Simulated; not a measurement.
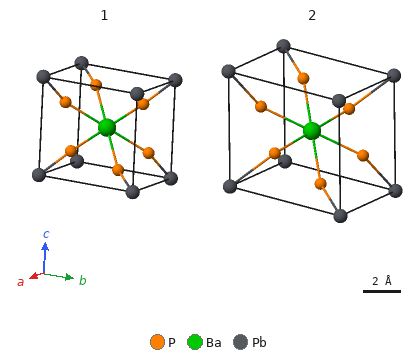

Two geometries of crystalline BaP₆Pb (a generated structure, set up in R-3m), drawn at one scale. One is the start of a relaxation, the other its converged end. The picture is a ball-and-stick view of the cell of the calculation, seen slightly off an axis.

Computed with DFT, PAW plane waves, r2SCAN. Set-up: plane-wave cutoff 500 eV; k-point mesh 5 × 5 × 5; occupations fermi dirac; smearing width 0.1 eV; no spin polarisation; cell and atoms relaxed; force threshold 0.03 eV/Å; at most 40 steps.

> Which of the two is the end point?

Structure 2 is the relaxed one. The start is a swapped structure. The largest moves relative to the cell, 0.58 Å, are those of P atoms. Pb and Ba stay in place. The volume changes by +41.0 %, with a = b = c 5.447 → 6.392 Å (+17.3 %), α 96.8° → 106.1°, β 96.8° → 106.1°, γ 96.8° → 106.1°. Among the contacts that change: P–P 3.373 → 2.017 Å, P–P 2.947 → 4.032 Å, P–Pb 2.231 → 3.122 Å, Ba–P 2.783 → 3.157 Å. New bonds form: P–P (3.37 → 2.02 Å). Among the angles between lasting bonds that change: Ba–P–Ba 117.4° → 145.5°, Ba–P–Pb 87.2° → 67.1°, Ba–P–Pb 155.5° → 147.4°. The space group stays R-3m (No. 166). The energy falls by 13.531 eV per cell of the calculation in 11 accepted moves (14 points after the start). Largest force component: 4 eV/Å at the start, 0.001 eV/Å at the end. Pressure: 35.53 GPa at the start and 0.00 GPa at the end. The line search rejected the trial step at point 7 of the run. The SCF was repeated twice at an unchanged geometry on a basis and grid sized afresh for the cell, which shifted the energy by 40.2 meV per cell of the calculation at most.

The run behind this (8 atoms in its input) took 4.3 min of wall time on 2 threads of Arm Neoverse V1. The command was `dft run input.yaml --threads 2 --pin off --max-ram 3584MiB --backend cpu --events-out ev --progress --plain --runs-dir out`. The host was shared, and the program was a development build.
